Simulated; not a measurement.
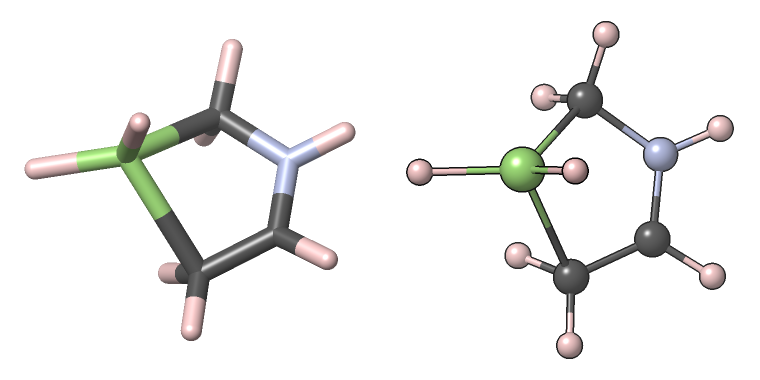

Simulated data, not a measurement (program: the program).

Both panels show the same species. Colours: carbon dark grey, nitrogen light blue, gallium green, hydrogen pink.

Description:

The molecule is C₃H₈GaN. The point group is C1. Coordination, clear cases only: 1 C trigonal planar; 1 N trigonal planar; 1 C tetrahedral.

The PBE0-D4/def2-TZVP relaxation behind this (13 atoms in its input) took 21 s (wall time) on one NVIDIA H100 GPU, with 2 threads of AMD EPYC 7R13. The host and GPU were shared, and the program was a development build.
